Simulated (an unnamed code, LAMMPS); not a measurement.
# Glassy 44SiO2-26Al2O3-15K2O-15CaO (mol %) (91 atoms): cheaper and dearer calculations compared, part 3 of 3

Aim: see how far forces, energy, pressure and gap of glassy 44SiO2-26Al2O3-15K2O-15CaO (mol %) (91 atoms) move when the settings change, and what each change costs. A setting counts as converged where the r.m.s. difference of forces stays under 1 % of the r.m.s. force.

unnamed code; Kohn-Sham DFT, PBE, PAW (set soft_2), plane waves.

The cell: 12 Si, 14 Al, 8 K, 4 Ca and 53 O. The quench rate of 25 K/ps is orders of magnitude faster than experiment. The network of bonds at the start is that of the classical potential that made the cell. Sampling is at Γ alone, for a cell whose shortest periodic width is 11 Å.

So far. Step 7 (Functional r2SCAN (500 eV)): Forces differ from the reference by 124 meV/Å r.m.s., 16 % of their size; the pressure by -4.2 GPa and the gap by +0.51 eV. It took 2 min and 9 cycles; the reference's time can't be set against it, since the two runs asked for unlike analyses. Step 8 (Changed: scf.initial_density.chi_scale = 0.1): Forces differ from the reference by 0.015 meV/Å r.m.s., 0.002 % of their size, well within a tolerance of 1 %.

## (10) The reference in detail (continued)

The levels nearest the highest filled one (over half full), pooled over k-points and spins:

```
level less the highest filled one (eV)  occupation
                                -0.365           2
                                -0.332           2
                                -0.207           2
                                -0.109           2
                               -0.0615           2
                                     0           2
                                  3.28           0
                                  4.06           0
                                  4.62           0
                                  4.83           0
                                  5.02           0
                                  5.11           0
```

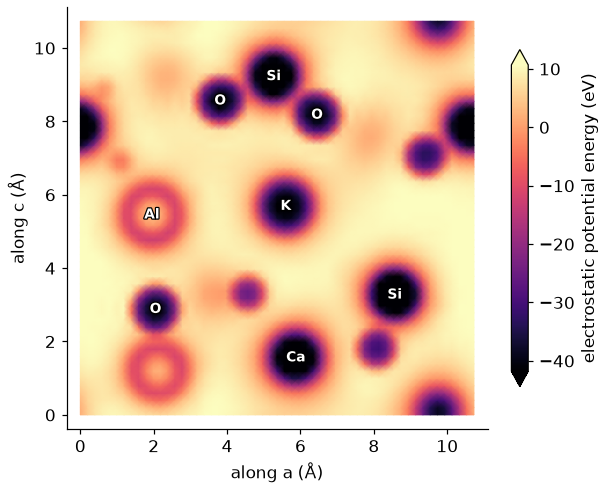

Electrostatic potential energy in the ac plane at fractional y = 0.387, with atoms of Si and Al and K and Ca and O within 0.2 Å of it. With pseudopotentials it is smooth inside the atoms' cores, unlike the true potential. The map starts off the cell's origin, so that atoms lie inside it.

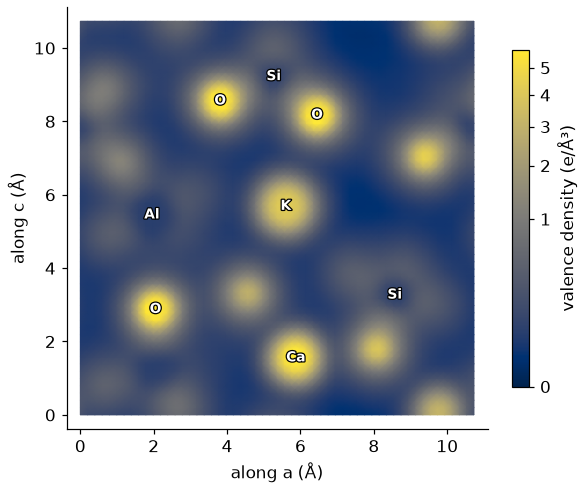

Valence density in the ac plane at fractional y = 0.387, with atoms of Si and Al and K and Ca and O within 0.2 Å of it. It is the smooth field of the valence electrons, not physical close to the nuclei. The map starts off the cell's origin, so that atoms lie inside it. The colour scale is stretched toward low values.

Mean intrinsic-atomic-orbital charges: Al +1.31, Ca +1.80, K +0.88, O -0.99, Si +1.67 e.

## (11) Distances and neighbours

These statistics describe the geometry on which the runs were made.

Density 2.74 g/cm³, 13.57 Å³ an atom.

g(r), total and by pair (bins of 0.2 Å):

```
r (Å)  total   O-O  O-Al  O-Si   O-K  O-Ca  Al-Al
 1.50   0.86  0.00  0.00  5.65  0.00  0.00   0.00
 1.70   3.10  0.00  9.90  8.66  0.00  0.00   0.00
 1.90   0.38  0.00  2.12  0.00  0.00  0.00   0.00
 2.10   0.06  0.00  0.32  0.00  0.00  0.00   0.00
 2.30   0.24  0.00  0.00  0.00  0.00  4.68   0.00
 2.50   0.71  1.66  0.21  0.00  0.35  1.53   0.00
 2.70   1.85  4.06  0.00  0.00  2.87  2.20   2.05
 2.90   1.07  1.55  0.23  0.09  2.75  0.55   4.67
 3.10   1.03  1.13  0.83  0.08  0.59  0.96   2.16
 3.30   0.99  0.61  0.55  0.36  0.84  0.41   3.25
 3.50   0.90  0.71  1.20  1.19  0.84  0.00   0.40
 3.70   0.98  0.54  1.74  1.14  0.68  1.01   0.76
 3.90   1.05  0.66  1.65  1.96  0.23  0.00   0.96
 4.10   1.12  0.69  1.38  2.02  0.82  1.24   0.60
 4.30   1.11  0.61  1.79  1.54  1.32  1.65   1.35
 4.50   0.93  0.81  1.34  0.68  1.27  1.49   0.24
 4.70   1.08  1.29  0.69  0.81  1.42  1.47   0.45
 4.90   0.94  1.45  0.52  0.61  1.01  0.78   1.26
 5.10   1.06  1.53  0.66  0.74  0.94  1.08   0.76
 5.30   1.10  1.33  0.73  1.02  0.95  0.91   1.95
```

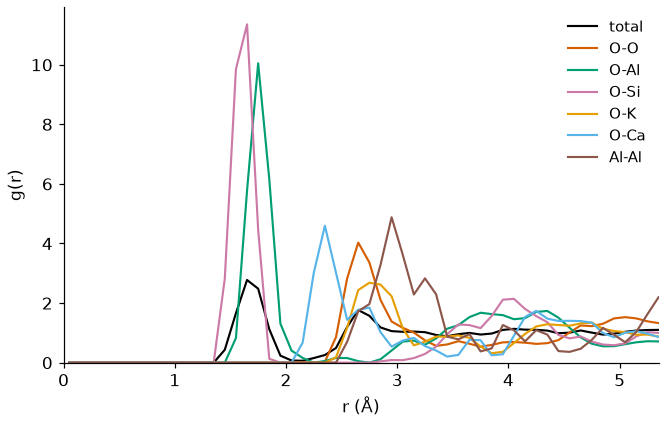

Pair distribution functions, lightly smoothed.

The surroundings of O67, whose charge lies farthest from its element's mean, nearest first, numbered as they follow in the input and with coordinates relative to it.

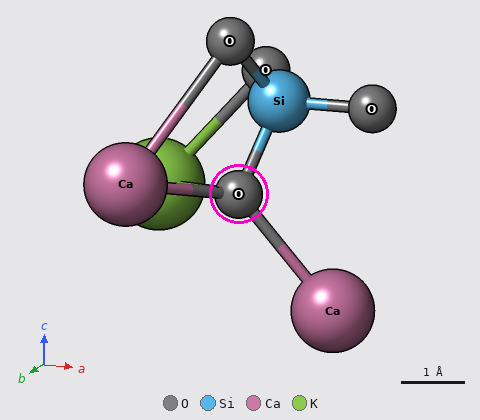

The atoms of the table, within 2.8 Å (arrows a, b, c point along x, y, z); some may hide others; the central atom is ringed.

```
atom      x      y      z  distance (Å)  intrinsic-atomic-orbital charge (e)     Fx     Fy  Fz (eV/Å)
 O67   0.00   0.00   0.00          0.00                                -1.22  -0.78   0.58      -0.91
Si10   0.49  -0.50   1.48          1.63                                 1.65  -0.57  -0.86      -0.98
Ca35  -2.21  -0.61  -0.24          2.31                                 1.82   0.27   0.53       0.51
Ca38   1.69   0.13  -1.71          2.41                                 1.81   0.43  -0.23       0.14
 O83   1.68  -1.51   1.21          2.57                                -0.95   1.16  -1.20       0.54
 O53   0.81   0.78   2.36          2.61                                -0.95  -0.37   1.05       0.80
 O40  -0.73  -1.41   2.09          2.62                                -0.95  -0.46   0.65       0.48
 K28  -0.27   2.66   0.85          2.81                                 0.88  -0.07  -0.58       0.00
```

## (12) What came out

```yaml
free_energy_per_atom: -713.2964 eV/atom
pressure: 7.288 GPa
r_m_s_force_component: 0.786 eV/Å
spacing_of_highest_filled_and_lowest_empty_level: 3.278 eV
wall_time_of_the_6_dft_runs: 12 min
```

No finished run tests a higher cutoff or a denser k-mesh on its own, so convergence there is open. Of the numerical variants, scf.initial_density.chi_scale = 0.1 (0.002 %) and support functions low (0.10 %) stay within 1 % of the reference; cutoff 300 eV (3.7 %) lies over 1 %. Among the changes of functional, dispersion, potentials or spin set against this reference, functional r2SCAN (500 eV) moves the forces most, by 124 meV/Å r.m.s. (16 %). At 91 atoms the run with support functions low takes roughly 3.9 times the time of plane waves (whose run also made extra analyses, so the like-for-like ratio is larger), in 12 SCF cycles against 9. Differences between support functions and plane waves include what basis error the plane-wave run still has.

Between filled and empty levels lie 3.28 eV (at Γ alone); a semilocal functional tends to put such gaps too low. In a disordered cell it changes from sample to sample, and tail or defect levels can set it.

What to keep in mind: The geometry was minimised with a classical potential after classical dynamics and isn't relaxed at this level: its force components are 0.79 eV/Å r.m.s. The pressure of 7.3 GPa belongs to a cell and atoms that aren't relaxed at this level.

Measured cost of this study's runs, whether or not they are used above (K8Ca4Al14Si12O53, 91 atoms):

| program | run | level | k-mesh | cutoff | hardware | runs | wall time |
| --- | --- | --- | --- | --- | --- | --- | --- |
| unnamed code | SCF and DOS | PBE | 1×1×1 | 420 eV | 4 threads of Arm Neoverse N1, shared host | 2 | 47 to 65 s each |
| unnamed code | SCF and DOS | PBE, low-accuracy support functions | 1×1×1 | 420 eV | 4 threads of Arm Neoverse N1, shared host | 1 | 4.2 min |
| unnamed code | SCF and DOS | PBE | 1×1×1 | 1240 eV | 4 threads of Arm Neoverse N1, shared host | 1 | 3 min |
| unnamed code | SCF and DOS (altered settings) | PBE | 1×1×1 | 300 eV | 4 threads of Arm Neoverse N1, overloaded host | 1 | 72 s |
| unnamed code | SCF and DOS | r2SCAN | 1×1×1 | 500 eV | 4 threads of Arm Neoverse N1, shared host | 1 | 2 min |

[Logs are printed without paths, hosts, clocks, repeated set-up lines and the standing remarks that a program may print on its own settings, such as how far it seeks lower states.]

[Hosts, paths, dates, database ids (printed as entryN), source tags and the programs' standing remarks are cut or masked in the printed files.]
